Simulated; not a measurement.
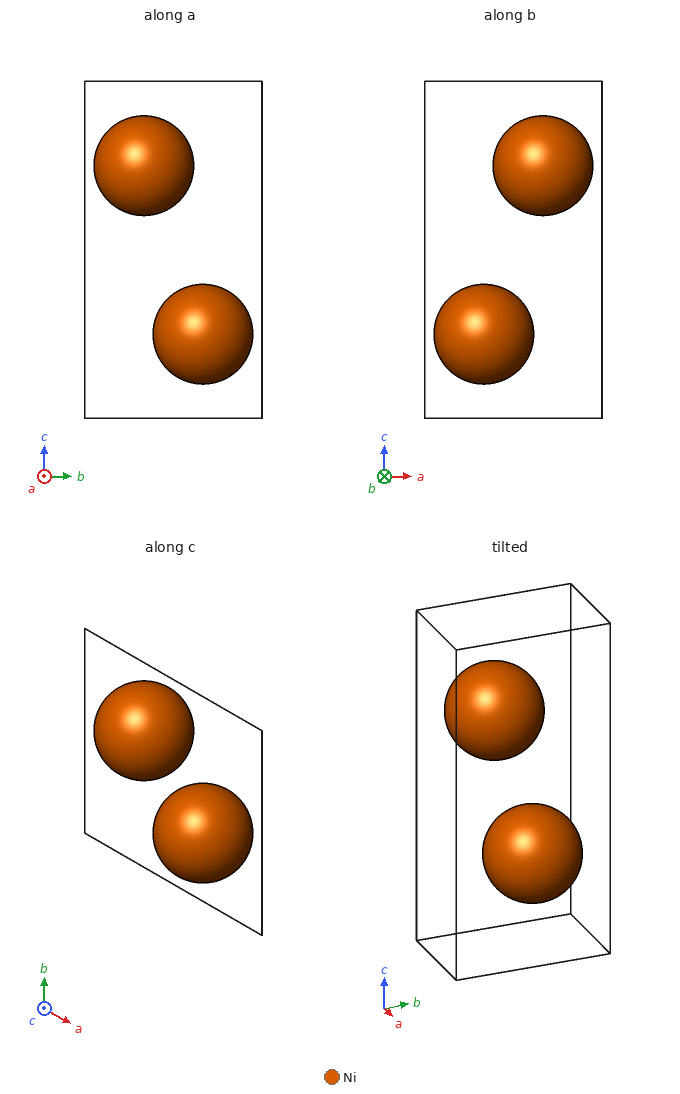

An orthographic spheres-only view of the structure, along the a axis, along the b axis, along the c axis and slightly off an axis. The outline marks the conventional unit cell.

Lattice parameters: a = 2.4829 Å, b = 2.4829 Å, c = 4.0886 Å, α = 90.000°, β = 90.000°, γ = 120.000°.

**From the views, write a CIF in P1 with every atom of the cell.**

```cif
data_structure
_symmetry_space_group_name_H-M 'P 1'
_symmetry_Int_Tables_number 1
_cell_length_a 2.4829
_cell_length_b 2.4829
_cell_length_c 4.0886
_cell_angle_alpha 90.000
_cell_angle_beta 90.000
_cell_angle_gamma 120.000
_cell_volume 21.83
loop_
_atom_site_label
_atom_site_type_symbol
_atom_site_fract_x
_atom_site_fract_y
_atom_site_fract_z
_atom_site_occupancy
Ni1 Ni 0.3333 0.6667 0.2500 1
Ni2 Ni 0.6667 0.3333 0.7500 1
```

The cell started as a structure type filled with this element by a generator (whether the element takes this form wasn't checked). Earlier steps of the study may have refined or changed the cell and positions. The program was used for an electronic-structure calculation on it.

The PBE single point behind this (4 atoms in its input) took 2.6 min of wall time on 2 threads (processor not recorded). The program was a development build.
